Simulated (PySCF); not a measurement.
## Excited-state calculation of C2H14Si4

- system: C2H14Si4 (SiEt(SiH3)3)
- method: TDDFT B3LYP/def2-SVPD, vertical, gas phase, core orbitals frozen in the response (PySCF 2.14.0)

The geometry comes from this level: PBE0-D3(BJ)/def2-SVP. It belongs to a series of runs on one base structure; here: ligand (all three): Cl to SiH3.

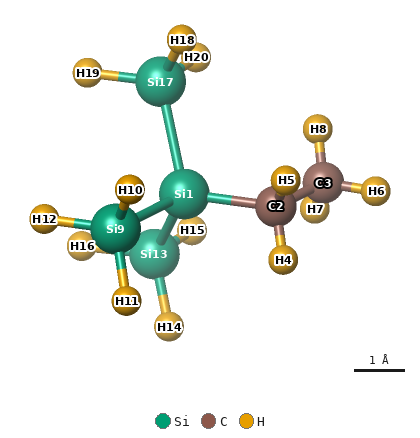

**Figure 1.** The structure as given in the input (ball-and-stick view, seen at a tilt; atoms are numbered from 1 in the order of the input).

### Results in brief

```csv
quantity,value
outcome,converged
total energy,−1242.276948 hartree
HOMO,−7.54 eV
LUMO,−0.47 eV
dipole moment,1.19 D
mean polarisability,149.34 a.u.
lowest singlet excitation,6.17 eV
hardware,"1 CPU thread, shared host"
wall time,84 s
peak memory,1 GiB
```

### Input
```
{"job": {"kind": "uv", "xc": "B3LYP", "basis": "def2-SVPD", "ip": false, "nstates": 10}, "charge": 0, "multiplicity": 1}
Si     0.285339     0.004600    -0.233908
C      0.195235     0.010237     1.668681
C     -1.224312     0.001329     2.225574
H      0.747626     0.898380     2.021254
H      0.762635    -0.864822     2.029457
H     -1.225765     0.012574     3.327023
H     -1.800285     0.877067     1.886709
H     -1.781322    -0.893593     1.905529
Si     2.504367    -0.050292    -0.986443
H      3.191485    -1.290597    -0.505242
H      3.269258     1.135136    -0.485747
H      2.532981    -0.040155    -2.482024
Si    -0.738271     1.914174    -1.132711
H     -0.096817     3.154806    -0.591742
H     -2.196564     1.957514    -0.797552
H     -0.598298     1.917329    -2.622042
Si    -0.809970    -1.868160    -1.128631
H     -0.255124    -3.130371    -0.544226
H     -0.620853    -1.906910    -2.612068
H     -2.278945    -1.824075    -0.842564
```

The first line tells a small driver script what to run in PySCF; the rest is the geometry in Å.

Run as:
```bash
OMP_NUM_THREADS=1 python <driver script> task.json out
```

### Log
```
coarse grid: 17352 points
cycle   1  E = -1242.0797574055  dE = -2.671e-01  |g| = 3.597e-01  |ddm| = 5.430e+00
cycle   2  E = -1242.0562785563  dE =  2.348e-02  |g| = 4.583e-01  |ddm| = 1.134e+00
cycle   3  E = -1242.1152044558  dE = -5.893e-02  |g| = 4.837e-02  |ddm| = 5.949e-01
cycle   4  E = -1242.1158547862  dE = -6.503e-04  |g| = 2.044e-02  |ddm| = 1.214e-01
cycle   5  E = -1242.1159949117  dE = -1.401e-04  |g| = 4.386e-03  |ddm| = 4.605e-02
cycle   6  E = -1242.1159997607  dE = -4.849e-06  |g| = 1.010e-03  |ddm| = 1.003e-02
final grid: 145328 points
cycle   7  E = -1242.2769435122  dE = -2.492e-05  |g| = 4.156e-03  |ddm| = 9.909e-02
cycle   8  E = -1242.2769391627  dE =  4.349e-06  |g| = 5.701e-03  |ddm| = 1.403e-02
cycle   9  E = -1242.2769483360  dE = -9.173e-06  |g| = 3.671e-04  |ddm| = 7.253e-03
cycle  10  E = -1242.2769483707  dE = -3.466e-08  |g| = 1.350e-04  |ddm| = 7.077e-04
cycle  11  E = -1242.2769483753  dE = -4.582e-09  |g| = 2.373e-05  |ddm| = 2.209e-04
cycle  12  E = -1242.2769483755  dE = -1.924e-10  |g| = 5.516e-06  |ddm| = 6.730e-05
```

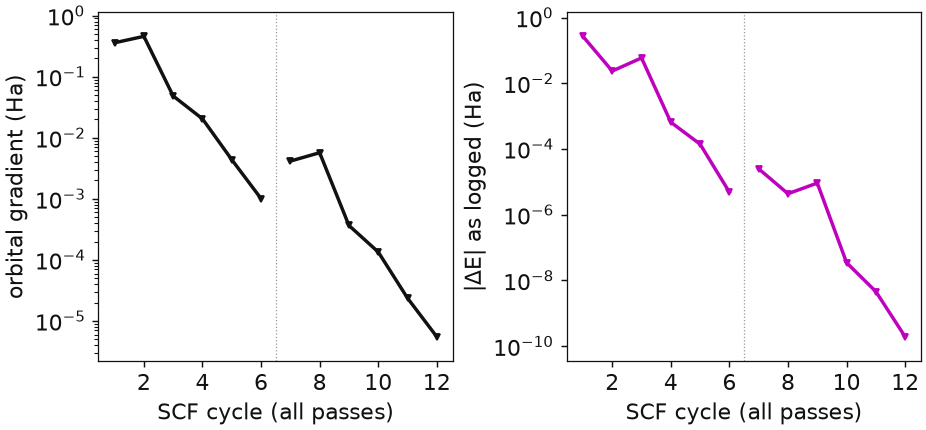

**Figure 2.** Convergence of the self-consistent field: orbital gradient and size of the energy change against the SCF cycle. The dotted line marks the change from a coarse to the final integration grid. The first 6 cycles use a coarse grid, the final grid takes over at cycle 7, and the field converges after 12 cycles in all.

```
converged SCF energy = -1242.2769483755

Static polarisability (au): isotropic 149.336, principal 139.721 151.533 156.754

Singlet excitations
state   eV       nm        f      main configurations
  1   6.1655    201.1   0.01891   H->L 0.85
  2   6.1836    200.5   0.01428   H-1->L 0.89
  3   6.3138    196.4   0.00023   H->L+2 0.54, H-1->L+1 0.42
  4   6.3459    195.4   0.00616   H->L+1 0.58, H-1->L+2 0.38
  5   6.6446    186.6   0.07566   H-1->L+1 0.36, H->L+2 0.29, H->L+3 0.13
  6   6.6986    185.1   0.17695   H-1->L+2 0.47, H->L+1 0.30
  7   6.7695    183.2   0.06071   H->L+3 0.81
  8   6.8045    182.2   0.00074   H-1->L+3 0.87
  9   6.8547    180.9   0.03079   H-2->L 0.82
 10   6.9125    179.4   0.00033   H-2->L+1 0.94

Triplet excitations (Tamm-Dancoff, eV): 5.5923 5.6503 5.7353 5.9274
```

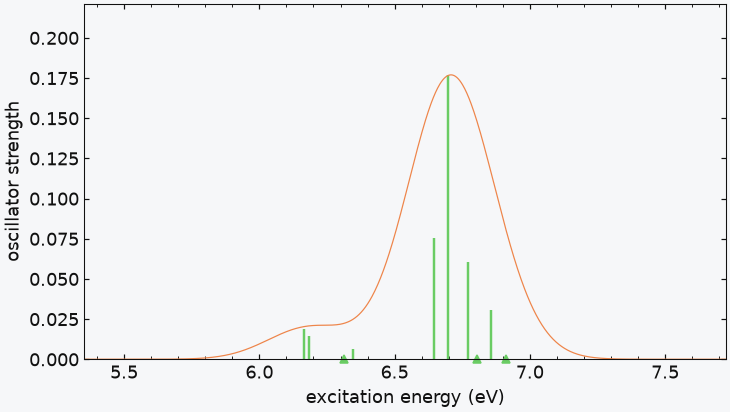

**Figure 3.** Computed excitations as sticks (degenerate states added up, dark ones marked on the axis), with a Gaussian envelope of 0.35 eV full width at half maximum, scaled to the tallest. Of the 10 states the lowest lies at 6.17 eV (f = 0.019); the strongest line is at 6.70 eV, or 185 nm (f = 0.177).

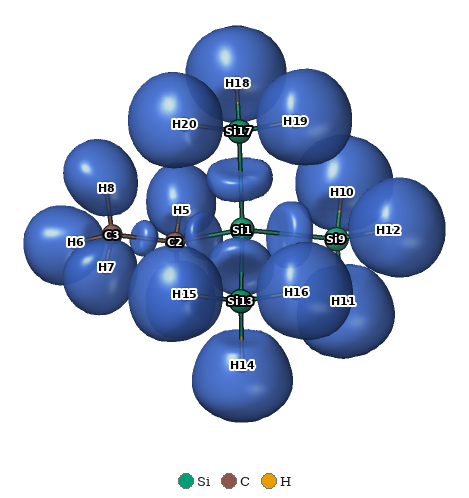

**Figure 4.** Isosurface of the ELF at 0.85 (blue), seen at an oblique angle. Core shells and regions of very low density are left out.

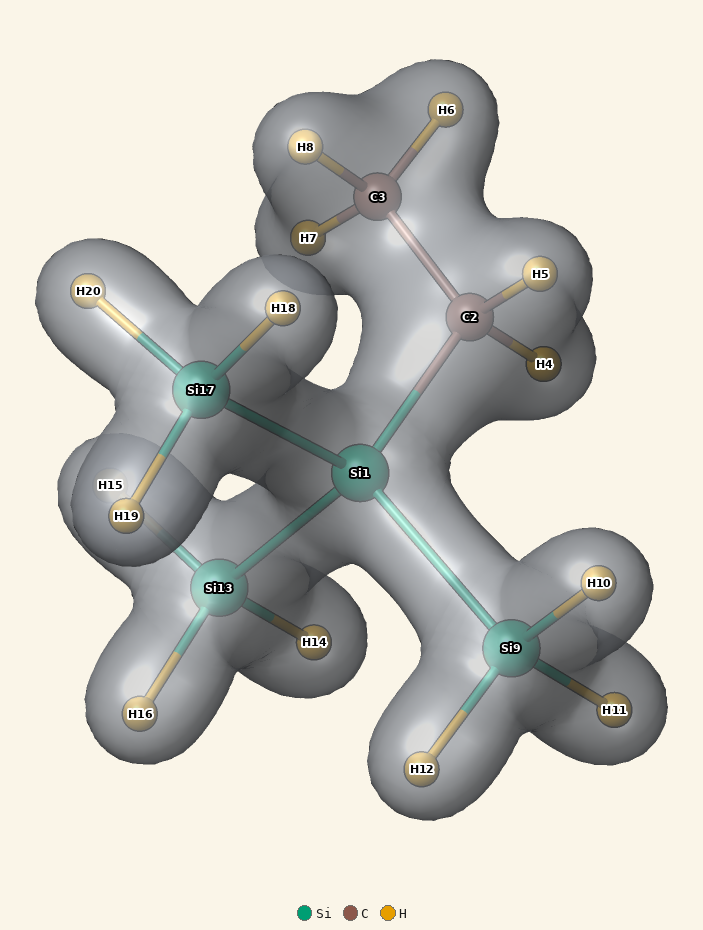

**Figure 5.** Isosurface of the total electron density at 0.4 e/Å³ (grey), seen at an oblique angle. At this value the surface is in one piece. On the grid the lowest density along these lines, outside the cores, is 1.6 e/Å³ (C–C, 1.52 Å), 0.75 e/Å³ (C–Si, 1.90 Å), 0.62 e/Å³ (Si–Si, 2.34 Å) and 1.8 e/Å³ (C–H, 1.10 Å).

Hardware used: one thread of Arm Neoverse V1. The machine was shared with other jobs.
